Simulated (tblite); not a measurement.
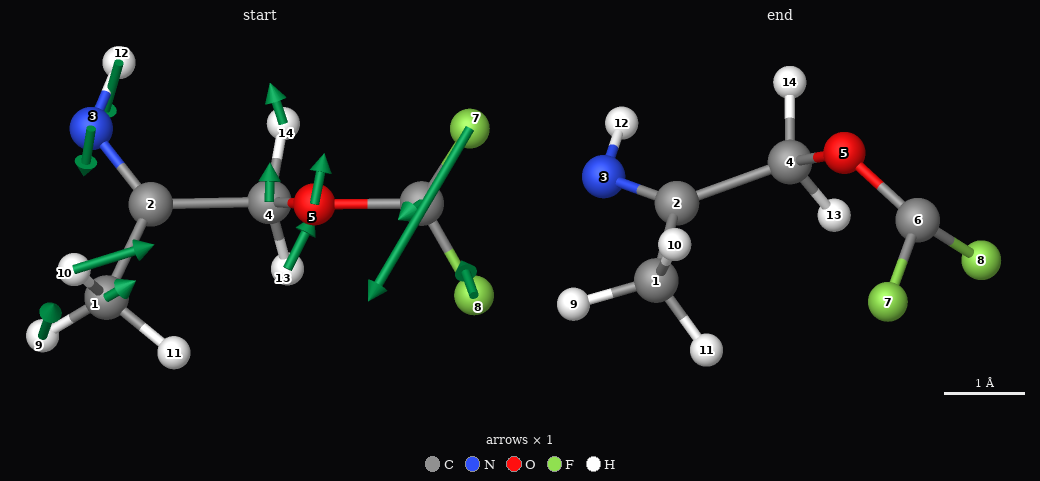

The structure of C4H6F2NO (multiplicity 2) before (left) and after (right) a relaxation, at one scale. The green arrows give the displacements, at their true length.

A ball-and-stick model, seen at a tilt.

Level of theory: tblite 0.8.0, GFN2-xTB geometry optimisation, gas phase. 

> Describe what moved and what it gained.

The largest move after the best rigid fit is that of F7, 2.56 Å. Largest moves by element: F 2.56 Å, H 1.08 Å, N 0.80 Å, O 0.66 Å, C 0.50 Å. Near-neighbour distances that change, for instance: C4–O5 1.398 → 1.452 Å, O5–C6 1.353 → 1.304 Å, C1–H10 1.131 → 1.089 Å, C4–H14 1.123 → 1.094 Å. Bond angles that change, for instance: F7–C6–F8 117.2° → 107.5°, C2–C4–O5 104.9° → 112.8°, C2–N3–H12 123.4° → 117.0°. Among other motions, groups turn about O5–C6 by about 125°, C4–O5 by about 70°, C1–C2 by about 55°. After 116 geometry steps the energy has fallen by 0.631 eV. The run took 0.47 s on 1 thread of Arm Neoverse V2 (shared host).
